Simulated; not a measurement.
# BaMgNCl: complex band structure

A new crystal, BaMgNCl: structure, gap and complex bands. It is built by putting Mg for part of the Ba in the Ba2NCl structure of space group R-3m, with the volume rescaled by atomic radii. The parent structure comes from the Materials Project.

Main program and level: unnamed code; r2SCAN DFT, plane waves, PAW files, in the first sound run; inputs show where later runs differ.

The structure was built from a prototype and need not be the compound's stable phase.

**1. Starting point**

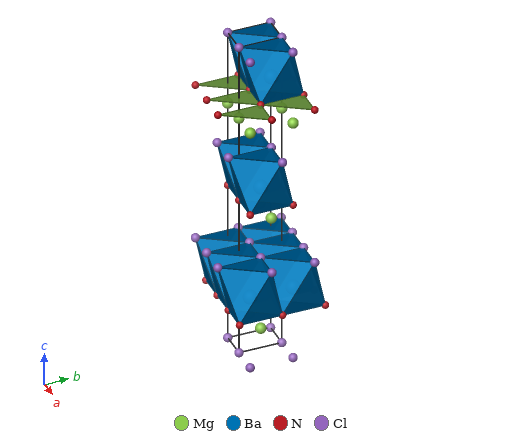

The cell as given, slightly off an axis (magnesium green, barium blue, nitrogen red, chlorine purple). 2×1×1 cells are drawn. This picture shows the conventional cell, with its axes. Bonds to atoms that aren't drawn are left out. Some periodic images of atoms are drawn too.

**2. Relaxing the new crystal**

The substituted atoms don't fit the parent's cell, so cell and atoms relax together. A small smearing keeps the run stable in case the gap closes on the way.

Input file input.yaml:

```yaml
crystal:
  lattice:
    - [1.9025555886, 1.0984409812, 7.042452576]
    - [-1.9025555886, 1.0984409812, 7.042452576]
    - [0.0, -2.1968819624, 7.042452576]
  atoms:
    - { symbol: Mg, position: [0.23145582, 0.23145582, 0.23145582] }
    - { symbol: Ba, position: [0.76854418, 0.76854418, 0.76854418] }
    - { symbol: "N", position: [0.5, 0.5, 0.5] }
    - { symbol: Cl, position: [0.0, 0.0, 0.0] }
kpoints:
  mp_grid: { grid: [6, 6, 6] }
scf:
  occupations: { method: gaussian, width: 0.03 }
hamiltonian:
  xc: r2scan
output:
  forces: true
  stress: true
relax:
  f_tol: 0.02
  max_steps: 60
  cell: {}
```

Run with:

```bash
> dft run input.yaml --threads 2 --pin off --max-ram 4096MiB --backend cpu --events-out ev --progress --plain --runs-dir out
```

Numbers of over 12 decimals in the logs are rounded to 6 here.

The program printed:

```text
basis.fft_grid_basis auto: the FFT boxes are laid along the combinations [[1, 0, -1], [0, 1, -1], [0, 0, 1]] of the cell's own vectors, 3.805, 3.805 and 7.377 Å long. The dense box has 30×30×54 points. Along the cell's own vectors, as sized, it would have 54×54×54, 3.24 times as many. Of the 6 symmetry operations that the crystal satisfies within crystal.symmetry.tolerance (time reversal apart; of a slab, those that  [...]
Engine: dft, aarch64-unknown-linux-gnu
Pseudopotentials: kind: paw
Pseudopotential: Mg, paw, valence charge 10, recommended cutoff 500 eV (meta_gga), Mg.paw
Pseudopotential: Ba, paw, valence charge 10, recommended cutoff 500 eV (meta_gga), Ba.paw
Pseudopotential: N, paw, valence charge 5, recommended cutoff 500 eV (meta_gga), N.paw
Pseudopotential: Cl, paw, valence charge 7, recommended cutoff 500 eV (meta_gga), Cl.paw
Functional definition: r2SCAN
  parameter k0 = 0.174
  parameter k1 = 0.065
  parameter a1 = 4.9479
  exchange = r2scan_x(k0 = k0, k1 = k1, a1 = a1)
  correlation = r2scan_c
Crystal: 4 atoms, lattice volume = 88.306 Å³
Basis set: ecut = 500 eV, 2215 PW (Γ), FFT grids on a1−a3, a2−a3, a3, exchange–correlation on 120×120×216 points (64 copies of the dense FFT grid, shifted against one another)
Bands: 20, of which v1, the nominal top of the filled ones, is band 16 counted from 1 (15 counted from 0)
Symmetry: 6 space group operations
Space group: R3m (ITA 160), of the structure as read, at distance tolerance 4.5e-5 Å
k-points: 32 of 216 (time reversal used)
Non-local potential: Mg, projectors of the file, l = 0: 3, l = 1: 2, l = 2: 1
Non-local potential: Ba, projectors of the file, l = 0: 3, l = 1: 2, l = 2: 2, l = 3: 2
Non-local potential: N, projectors of the file, l = 0: 2, l = 1: 2, l = 2: 1
Non-local potential: Cl, projectors of the file, l = 0: 2, l = 1: 2, l = 2: 2
PAW form: soft (Blöchl's): semilocal exchange-correlation on the pseudo side does not see the compensation charge
PAW frozen core: Mg, regenerated for the run's functional (the file was generated under x = pbe(κ = 0.804, μ = 0.219515), c = pbe(β = 0.066725))
PAW frozen core: Ba, regenerated for the run's functional (the file was generated under x = pbe(κ = 0.804, μ = 0.219515), c = pbe(β = 0.066725))
PAW frozen core: N, regenerated for the run's functional (the file was generated under x = pbe(κ = 0.804, μ = 0.219515), c = pbe(β = 0.066725))
PAW frozen core: Cl, regenerated for the run's functional (the file was generated under x = pbe(κ = 0.804, μ = 0.219515), c = pbe(β = 0.066725))
PAW one-centre angular grid: Mg, 302 points (default); XC on 224 Gauss nodes
PAW one-centre angular grid: Ba, 302 points (default); XC on 160 Gauss nodes
PAW one-centre angular grid: N, 302 points (default); XC on 160 Gauss nodes
PAW one-centre angular grid: Cl, 302 points (default); XC on 160 Gauss nodes
Initial density: superposition of atomic densities (neutral atoms: chi_scale 0, normalization atom), corrected by the library's trained network
Initial wavefunctions: pseudopotential atomic-orbital guess
Functional: x = r2scan, c = r2scan; τ floored in thin density (d = 2e-4 eV/Å³)
SCF iter   1: F=—  HF=-9363.475215 eV  |F-HF|=—  |Δ(HF+E_count)|=         —  Δρ=8.31e-3  dr2=9.73e-2  dr2_τ=5.67e-2  ethr=1.77e-3  ⟨swp⟩=7.2  Hψ=3691  notcnv=0
preconditioner: auto → Resta (q_TF=auto, 2.304 Å⁻¹)  ε∞=3.5  [insulator: Δε(μ)=2.027 eV  Ē_g=11.680 eV  σ=0.030 eV  W_gap=1.00  n_scr=22 (ndim 8)  ℏωp=18.5 eV  f_vac=0.002  D(μ)=0.00/eV (n_scr^D=0)  ε∞_Penn≈3.5]
SCF iter   2: F=—  HF=-9363.579607 eV  |F-HF|=—  |Δ(HF+E_count)|=   1.04e-1  Δρ=4.69e-3  dr2=1.17e-2  dr2_τ=2.90e-3  ethr=3.04e-4  ⟨swp⟩=3.0  Hψ=1438  notcnv=0
SCF iter   3: F=—  HF=-9363.578464 eV  |F-HF|=—  |Δ(HF+E_count)|=   1.14e-3  Δρ=1.97e-3  dr2=4.37e-3  dr2_τ=2.74e-4  ethr=3.67e-5  ⟨swp⟩=2.1  Hψ=929  notcnv=0
SCF iter   4: F=—  HF=-9363.578039 eV  |F-HF|=—  |Δ(HF+E_count)|=   4.26e-4  Δρ=6.32e-4  dr2=3.65e-4  dr2_τ=3.23e-5  ethr=1.36e-5  ⟨swp⟩=2.0  Hψ=1021  notcnv=0
SCF iter   5: F=—  HF=-9363.578033 eV  |F-HF|=—  |Δ(HF+E_count)|=   5.73e-6  Δρ=1.25e-4  dr2=1.92e-5  dr2_τ=8.95e-7  ethr=1.14e-6  ⟨swp⟩=2.0  Hψ=880  notcnv=0
SCF iter   6: F=—  HF=-9363.578034 eV  |F-HF|=—  |Δ(HF+E_count)|=   5.57e-7  Δρ=2.26e-5  dr2=6.03e-7  dr2_τ=2.73e-8  ethr=6.01e-8  ⟨swp⟩=2.5  Hψ=1028  notcnv=0
SCF iter   7: F=-9363.578034 eV  HF=-9363.578034 eV  |F-HF|=3.79e-8  |Δ(HF+E_count)|=   1.88e-7  Δρ=7.99e-6  dr2=8.91e-8  dr2_τ=4.38e-9  ethr=3.13e-10  ⟨swp⟩=4.3  Hψ=2353  notcnv=0
SCF 1 converged in 7 iterations: F = -9363.578034 eV  dr2 = 8.91e-8
  greatest PAW one-centre occupation: 1.000 electrons in one spin orbital (limit 2), on the Mg atom at site 0 (counted from 0), in its partial waves of l = 0
relax step   1: F+E_penalty+E_count = -9363.57803371 eV  Δ(F+E_penalty+E_count) = +0.000e0 eV  max|allowed force component| = 2.392e0 eV/Å  Δτ_max = 0.0000 Å  P = -1.241 GPa  Ω = 88.306 Å³  (7 SCF iters, dr2 threshold 1.00e-7 eV, accepted)
Crystal: 4 atoms, lattice volume = 87.447 Å³
Initial density: handed on by an earlier stage of this run
Initial wavefunctions: those handed on with the density
iter 1 solved again at ethr=7.38e-4 eV; its pass at ethr=3.10e-3 eV (dr2=2.36e-1 eV) is discarded
SCF iter   1: F=—  HF=-9364.077783 eV  |F-HF|=—  |Δ(HF+E_count)|=         —  Δρ=1.65e-2  dr2=2.37e-1  dr2_τ=9.81e-1  ethr=7.38e-4  ⟨swp⟩=1.0  Hψ=4118  notcnv=0
automatic band count: iteration 1 solves 19 bands in place of 20: the levels show a gap, and the empty bands left out lie too high to hold charge; the band table lists the bands solved (type scf.n_extra_bands for more)
preconditioner: auto → Resta (q_TF=auto, 2.307 Å⁻¹)  ε∞=3.7  [insulator: Δε(μ)=2.420 eV  Ē_g=11.317 eV  σ=0.030 eV  W_gap=1.00  n_scr=22 (ndim 8)  ℏωp=18.6 eV  f_vac=0.006  D(μ)=0.00/eV (n_scr^D=0)  ε∞_Penn≈3.7]
SCF iter   2: F=—  HF=-9364.251571 eV  |F-HF|=—  |Δ(HF+E_count)|=   1.74e-1  Δρ=7.48e-3  dr2=3.27e-2  dr2_τ=1.21e-2  ethr=7.38e-4  ⟨swp⟩=3.0  Hψ=1145  notcnv=0
SCF iter   3: F=—  HF=-9364.252838 eV  |F-HF|=—  |Δ(HF+E_count)|=   1.27e-3  Δρ=3.75e-3  dr2=8.31e-3  dr2_τ=5.50e-4  ethr=1.02e-4  ⟨swp⟩=2.0  Hψ=1043  notcnv=0
SCF iter   4: F=—  HF=-9364.254614 eV  |F-HF|=—  |Δ(HF+E_count)|=   1.78e-3  Δρ=1.65e-3  dr2=1.81e-3  dr2_τ=9.31e-5  ethr=2.60e-5  ⟨swp⟩=3.0  Hψ=1214  notcnv=0
SCF iter   5: F=—  HF=-9364.255086 eV  |F-HF|=—  |Δ(HF+E_count)|=   4.72e-4  Δρ=4.23e-4  dr2=1.75e-4  dr2_τ=3.60e-6  ethr=5.64e-6  ⟨swp⟩=2.9  Hψ=1163  notcnv=0
[...]
SCF iter   3: F=—  HF=-9364.326304 eV  |F-HF|=—  |Δ(HF+E_count)|=   4.07e-3  Δρ=2.34e-3  dr2=6.47e-3  dr2_τ=6.46e-4  ethr=9.09e-5  ⟨swp⟩=2.7  Hψ=931  notcnv=0
SCF iter   4: F=—  HF=-9364.325667 eV  |F-HF|=—  |Δ(HF+E_count)|=   6.37e-4  Δρ=7.47e-4  dr2=5.29e-4  dr2_τ=2.34e-5  ethr=2.02e-5  ⟨swp⟩=2.0  Hψ=999  notcnv=0
SCF iter   5: F=—  HF=-9364.325725 eV  |F-HF|=—  |Δ(HF+E_count)|=   5.77e-5  Δρ=2.22e-4  dr2=5.53e-5  dr2_τ=8.56e-6  ethr=1.65e-6  ⟨swp⟩=2.1  Hψ=992  notcnv=0
SCF iter   6: F=—  HF=-9364.325736 eV  |F-HF|=—  |Δ(HF+E_count)|=   1.14e-5  Δρ=5.43e-5  dr2=3.59e-6  dr2_τ=9.09e-8  ethr=1.73e-7  ⟨swp⟩=2.0  Hψ=886  notcnv=0
SCF iter   7: F=-9364.325738 eV  HF=-9364.325738 eV  |F-HF|=3.11e-8  |Δ(HF+E_count)|=   1.70e-6  Δρ=8.34e-6  dr2=5.69e-8  dr2_τ=3.37e-9  ethr=1.25e-9  ⟨swp⟩=3.2  Hψ=2706  notcnv=0
SCF 3 converged in 7 iterations: F = -9364.325738 eV  dr2 = 5.69e-8
relax step   3: F+E_penalty+E_count = -9364.32573808 eV  Δ(F+E_penalty+E_count) = -7.061e-2 eV  max|allowed force component| = 9.248e-1 eV/Å  Δτ_max = 0.1959 Å  P = -3.516 GPa  Ω = 84.263 Å³  energy of the carried Pulay correction = +4.814e-4 eV  (7 SCF iters, dr2 threshold 4.00e-7 eV, accepted)
[...]
relax step   4: F+E_penalty+E_count = -9364.42564879 eV  Δ(F+E_penalty+E_count) = -9.991e-2 eV  max|allowed force component| = 4.974e-1 eV/Å  Δτ_max = 0.0637 Å  P = -0.425 GPa  Ω = 81.325 Å³  energy of the carried Pulay correction = +8.456e-4 eV  (7 SCF iters, dr2 threshold 4.00e-7 eV, accepted)
[...]
relax step   5: F+E_penalty+E_count = -9364.44598921 eV  Δ(F+E_penalty+E_count) = -2.034e-2 eV  max|allowed force component| = 2.824e-1 eV/Å  Δτ_max = 0.0396 Å  P = -0.223 GPa  Ω = 80.635 Å³  energy of the carried Pulay correction = +9.330e-4 eV  (6 SCF iters, dr2 threshold 4.00e-7 eV, accepted)
[...]
relax step   6: F+E_penalty+E_count = -9364.46097806 eV  Δ(F+E_penalty+E_count) = -1.499e-2 eV  max|allowed force component| = 1.732e-1 eV/Å  Δτ_max = 0.0544 Å  P = +0.388 GPa  Ω = 79.180 Å³  energy of the carried Pulay correction = +1.120e-3 eV  (7 SCF iters, dr2 threshold 4.00e-7 eV, accepted)
[...]
relax step   7: F+E_penalty+E_count = -9364.46483570 eV  Δ(F+E_penalty+E_count) = -3.858e-3 eV  max|allowed force component| = 8.654e-2 eV/Å  Δτ_max = 0.0227 Å  P = +0.240 GPa  Ω = 79.287 Å³  energy of the carried Pulay correction = +1.106e-3 eV  (6 SCF iters, dr2 threshold 4.00e-7 eV, accepted)
[...]
relax step   8: F+E_penalty+E_count = -9364.46574124 eV  Δ(F+E_penalty+E_count) = -9.055e-4 eV  max|allowed force component| = 4.251e-2 eV/Å  Δτ_max = 0.0134 Å  P = -0.060 GPa  Ω = 79.730 Å³  energy of the carried Pulay correction = +1.049e-3 eV  (6 SCF iters, dr2 threshold 4.00e-7 eV, accepted)
[...]
relax step   9: F+E_penalty+E_count = -9364.46592862 eV  Δ(F+E_penalty+E_count) = -1.874e-4 eV  max|allowed force component| = 1.476e-3 eV/Å  Δτ_max = 0.0037 Å  P = +0.010 GPa  Ω = 79.619 Å³  energy of the carried Pulay correction = +1.063e-3 eV  (5 SCF iters, dr2 threshold 1.13e-7 eV, accepted)
Basis set: ecut = 500 eV, 2035 PW (Γ), FFT grids on a1−a3, a2−a3, a3, exchange–correlation on 108×108×216 points (64 copies of the dense FFT grid, shifted against one another)
Initial wavefunctions: pseudopotential atomic-orbital guess (no wavefunctions were taken with the density)
iter 1 solved again at ethr=4.10e-7 eV; its pass at ethr=3.10e-3 eV (dr2=1.31e-4 eV) is discarded
SCF iter   1: F=—  HF=-9364.464784 eV  |F-HF|=—  |Δ(HF+E_count)|=         —  Δρ=1.13e-4  dr2=1.00e-6  dr2_τ=4.96e-6  ethr=4.10e-7  ⟨swp⟩=3.1  Hψ=5484  notcnv=0
preconditioner: auto → Resta (q_TF=auto, 2.344 Å⁻¹)  ε∞=3.6  [insulator: Δε(μ)=2.405 eV  Ē_g=12.055 eV  σ=0.030 eV  W_gap=1.00  n_scr=22 (ndim 8)  ℏωp=19.5 eV  f_vac=0.003  D(μ)=0.00/eV (n_scr^D=0)  ε∞_Penn≈3.6]
SCF iter   2: F=—  HF=-9364.464790 eV  |F-HF|=—  |Δ(HF+E_count)|=   6.25e-6  Δρ=5.94e-5  dr2=3.14e-7  dr2_τ=3.39e-7  ethr=3.14e-9  ⟨swp⟩=2.0  Hψ=1152  notcnv=0
SCF iter   3: F=—  HF=-9364.464792 eV  |F-HF|=—  |Δ(HF+E_count)|=   1.37e-6  Δρ=1.20e-5  dr2=1.29e-7  dr2_τ=1.63e-8  ethr=9.80e-10  ⟨swp⟩=2.0  Hψ=992  notcnv=0
SCF iter   4: F=—  HF=-9364.464792 eV  |F-HF|=—  |Δ(HF+E_count)|=   1.12e-9  Δρ=2.41e-6  dr2=3.58e-9  dr2_τ=4.07e-10  ethr=4.03e-10  ⟨swp⟩=2.0  Hψ=860  notcnv=0
SCF iter   5: F=—  HF=-9364.464792 eV  |F-HF|=—  |Δ(HF+E_count)|=   3.01e-9  Δρ=7.34e-7  dr2=4.98e-10  dr2_τ=2.51e-11  ethr=1.12e-11  ⟨swp⟩=2.0  Hψ=994  notcnv=0
SCF iter   6: F=-9364.464792 eV  HF=-9364.464792 eV  |F-HF|=3.64e-12  |Δ(HF+E_count)|=  1.69e-10  Δρ=1.39e-7  dr2=1.52e-11  dr2_τ=1.22e-12  ethr=1.00e-12  ⟨swp⟩=3.3  Hψ=2812  notcnv=0
SCF 10 converged in 6 iterations: F = -9364.464792 eV  dr2 = 1.52e-11
relax step  10: F+E_penalty+E_count = -9364.46479172 eV  Δ(F+E_penalty+E_count) = +1.137e-3 eV  max|allowed force component| = 1.903e-3 eV/Å  Δτ_max = 0.0000 Å  P = +0.014 GPa  Ω = 79.619 Å³  stress off target by 1.77e-2 GPa  SCF on the basis re-selected at this cell (its energy is not comparable with the rows above)  (6 SCF iters)
basis re-selected at this cell: Δ(F+E_penalty+E_count) = +1.137e-3 eV, ΔP = +0.004 GPa vs the last step (what re-selecting the basis moved, of the pressure what is left beyond the Pulay correction that the steps carried, after the strain that the cell walked since its last selection, with what the two solves' SCF thresholds leave and, on support functions, any second-order correction that the steps lacked; it is no measure of the basis error at this ecutwfc). The dense FFT grid was sized anew with the basis: this SCF ran on 27×27×54 points, the steps before it on 30×30×54, so part of this shift can come from that change (see relax.cell in the input reference). [rest of the remark cut]
SCF converged after 6 iterations
Free energy (F): -9364.464792 eV
Harris-Foulkes:  -9364.464792 eV  (|F-HF|=3.64e-12)
Internal energy: -9364.464792 eV  (E = F + TS)
E sigma→0 (E₀):  -9364.464792 eV
Fermi energy:    8.875519 eV
--- Per-component energies (eV) ---
  E_band       = -373.533389
  E_kinetic    = 538.056510
  E_local      = -2378.790243  (includes V_loc(G=0)·N_el)
  E_nonlocal   = 225.229261
  E_hartree    = 861.894438
  E_xc         = -350.612060
  E_vxc        = -409.970298  (∫ρ·V_xc dr)
  E_paw        = -6343.283620  (= ΣΔE_a)
  E_vpaw       = -93.763398  (= ΣTr[D̂ρ^β])
  E_aug_tail   = 0.000053  (compensation charges beyond the density's cutoff)
  E_vtau       = 21.915837  (kinetic-family band-sum trace: ∫τ·v_τ [+ j·A + Jᵃ·Aᵃ] dr)
  E_ewald      = -1916.837367
  E_core_change = -0.121764  (= ΣΔE_core)
  E_smearing   = -0.000000  (= −TS)
  E_closure    = 0.000000  (closes the sum)
  Σ components = -9364.464792   (vs F -9364.464792, Δ=0.00e0)
--- Forces (eV/Å), atoms counted from 1 ---
  atom   1  Mg    -0.00000000     0.00000000     0.00076092
  atom   2  Ba    -0.00000000     0.00000000    -0.00190821
  atom   3  N      0.00000000    -0.00000000     0.00070838
  atom   4  Cl    -0.00000000     0.00000000     0.00041947
  max |Σ_I F_I| component: 1.94e-5 eV/Å
--- Stress (GPa, compression-positive) ---
        0.017657       0.000000      -0.000000
        0.000000       0.017657      -0.000000
       -0.000000      -0.000000       0.005790
  P = ⅓ Tr σ = 0.0137 GPa (0.137 kbar)
--- Relaxed structure (9 steps of the walk, 9 accepted, 1 SCFs on fresh bases) ---
  F+E_penalty+E_count = -9364.46479172 eV   max|allowed force component| = 1.903e-3 eV/Å   (the final SCF, on the basis selected at the relaxed cell)
  cell:  # Å, volume = 79.6194 Å³
    - [1.823828, 1.052988, 6.909719]
    - [-1.823828, 1.052988, 6.909719]
    - [-5.437501148125258e-17, -2.105975, 6.909719]
  atoms:
    - { symbol: Mg, position: [0.228200, 0.228200, 0.228200] }
    - { symbol: Ba, position: [0.773438, 0.773438, 0.773438] }
    - { symbol: N, position: [0.514909, 0.514909, 0.514909] }
    - { symbol: Cl, position: [-0.016547, -0.016547, -0.016547] }
```

Wall time 68 s (2 threads of Arm Neoverse V1, shared host); peak memory 0.56 GiB; 2.2 min of CPU time.

The steps of the relaxation:

| step | energy less that of the first step (eV) | largest force component (eV/Å) | pressure (GPa) | volume (Å³) |
| --- | --- | --- | --- | --- |
| 1 | 0.0000 | 2.3922 | -1.24 | 88.31 |
| 2 | -0.6771 | 0.9063 | -2.73 | 87.45 |
| 3 | -0.7477 | 0.9248 | -3.52 | 84.26 |
| 4 | -0.8476 | 0.4974 | -0.43 | 81.32 |
| 5 | -0.8680 | 0.2824 | -0.22 | 80.63 |
| 6 | -0.8829 | 0.1732 | 0.39 | 79.18 |
| 7 | -0.8868 | 0.0865 | 0.24 | 79.29 |
| 8 | -0.8877 | 0.0425 | -0.06 | 79.73 |
| 9 | -0.8879 | 0.0015 | 0.01 | 79.62 |
| 10* | -0.8868 | 0.0019 | 0.01 | 79.62 |

Relaxation steps marked * repeat the geometry before them on a plane-wave basis chosen anew for their cell, so energy and pressure can jump there.

The run keeps the 6 symmetry operations that it works with, so distortions that break them were not tested.

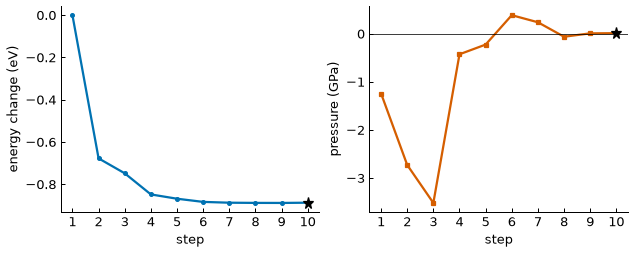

Energy and pressure along the relaxation. Stars mark steps on a basis chosen anew.

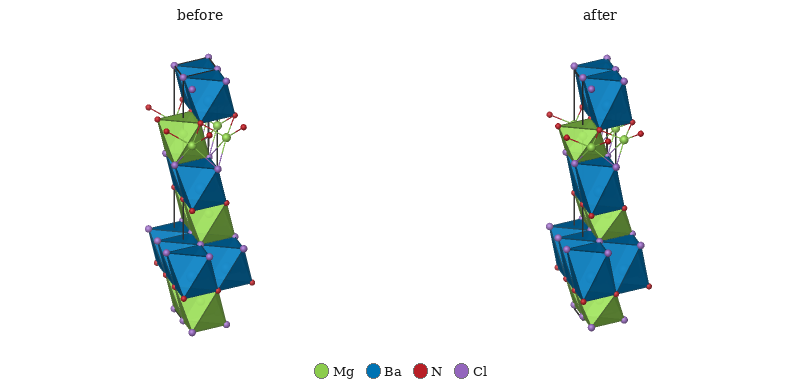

Before and after, at one scale. Bonds to atoms that aren't drawn are left out.

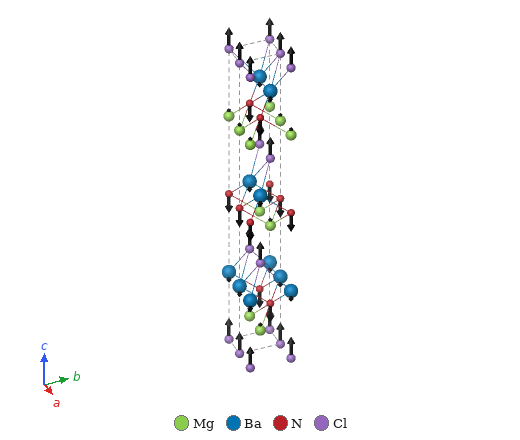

Displacements in the relaxation, exaggerated, measured against the changing cell; the longest in the cell stands for 0.34 Å. Bonds to atoms that aren't drawn are left out. 2×1×1 conventional cells are drawn. Some periodic images of atoms are drawn too.

| conventional cell, symmetrised | before | after | change |
| --- | --- | --- | --- |
| a (Å) | 3.805 | 3.648 | -4.1 % |
| b (Å) | 3.805 | 3.648 | -4.1 % |
| c (Å) | 21.127 | 20.729 | -1.9 % |
| volume (Å³/atom) | 22.08 | 19.90 | -9.8 % |

The atoms that moved most (Å, as changes of fractional coordinates times the final cell):

| atom | dx | dy | dz | length |
| --- | --- | --- | --- | --- |
| Cl4 | 0.000 | 0.000 | -0.343 | 0.343 |
| N3 | 0.000 | 0.000 | 0.309 | 0.309 |
| Ba2 | 0.000 | 0.000 | 0.101 | 0.101 |
| Mg1 | 0.000 | 0.000 | -0.067 | 0.067 |

Final coordinates:

```
Mg Ba N Cl
1.0
     1.82383    1.05299    6.90972
    -1.82383    1.05299    6.90972
     0.00000   -2.10598    6.90972
Mg Ba N Cl
1 1 1 1
Direct
  0.22820 0.22820 0.22820
  0.77344 0.77344 0.77344
  0.51491 0.51491 0.51491
  0.98345 0.98345 0.98345
```

Numbers from this step:

* free energy: -9364.4648 eV
* Fermi energy: 8.876 eV
* pressure: 0.01370 GPa

The largest force component on a free atom ends at 0.0019 eV/Å.

(Continued in part 2 of 3.)

[Logs are printed without paths, hosts, clocks, repeated set-up lines and the standing remarks that a program may print on its own settings, such as how far it seeks lower states.]

[Hosts, paths, dates, database ids (printed as entryN), source tags and the programs' standing remarks are cut or masked in the printed files.]

[New means built here by substitution; the compound itself may be known and measured.]
